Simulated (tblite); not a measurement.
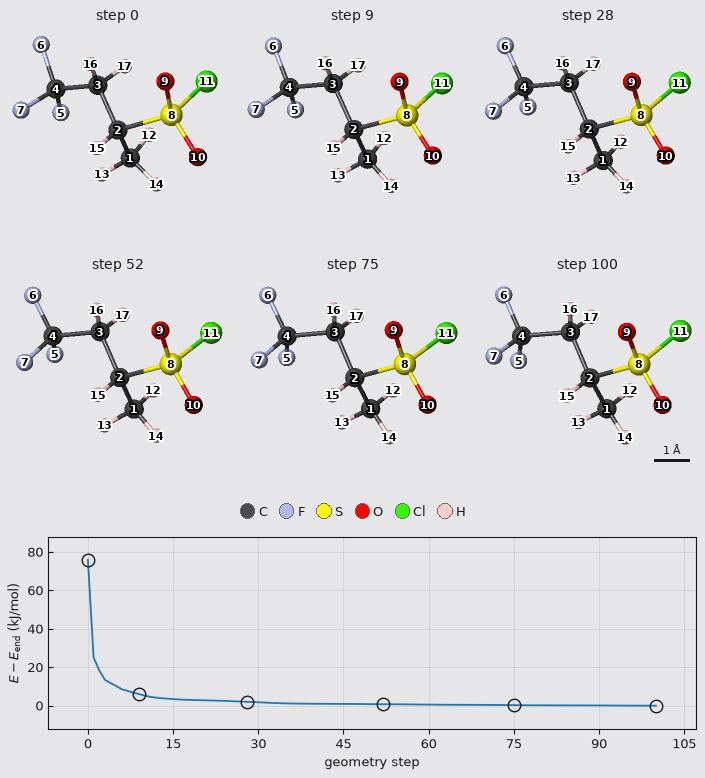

Frames of a relaxation of C4H6ClF3O2S, marked on the history of the run. Style: ball-and-stick. Shown at a tilt.

All numbers below come from GFN2-xTB geometry optimisation, gas phase in tblite. 

> What happens along the run?

The energy falls by 75.8 kJ/mol in 100 geometry steps. The atom that moves furthest after the best rigid fit is F5 (0.42 Å). By element the largest moves are F 0.42 Å, H 0.38 Å, Cl 0.33 Å, O 0.25 Å, C 0.22 Å, S 0.12 Å. Among the contacts that change: S8–O10 1.511 → 1.424 Å, C4–F6 1.392 → 1.336 Å, S8–O9 1.478 → 1.426 Å, S8–Cl11 2.084 → 2.034 Å. Bond angles that change, for instance: C1–C2–C3 107.9° → 116.7°, S8–C2–H15 109.2° → 103.0°, C3–C4–F6 106.5° → 111.6°. Groups turn about C2–C3 by about 20°. From step 0 to 9: Cl and H atoms move most (0.11 Å), energy −69.8 kJ/mol. From step 9 to 28: F6 moves most (0.16 Å), energy −4.01 kJ/mol. From step 28 to 52: H atoms move most (0.17 Å), energy −1.26 kJ/mol. From step 52 to 75: H13 moves most (0.16 Å), energy −0.49 kJ/mol. From step 75 to 100: F7 moves most (0.16 Å), energy −0.28 kJ/mol.

| step | E − E(0), kJ/mol |
| --- | --- |
| 0 | 0.00 |
| 1 | -50.70 |
| 2 | -57.48 |
| 3 | -62.33 |
| 4 | -64.02 |
| 5 | -65.58 |
| 6 | -67.29 |
| 7 | -68.10 |
| 8 | -69.01 |
| 9 | -69.75 |
| 10 | -70.56 |
| 15 | -72.34 |
| 19 | -72.88 |
| 24 | -73.27 |
| 29 | -73.87 |
| 34 | -74.52 |
| 38 | -74.73 |
| 43 | -74.84 |
| 48 | -74.94 |
| 53 | -75.03 |
| 57 | -75.13 |
| 62 | -75.28 |
| 67 | -75.34 |
| 72 | -75.41 |
| 76 | -75.52 |
| 81 | -75.60 |
| 86 | -75.63 |
| 91 | -75.67 |
| 95 | -75.75 |
| 100 | -75.78 |
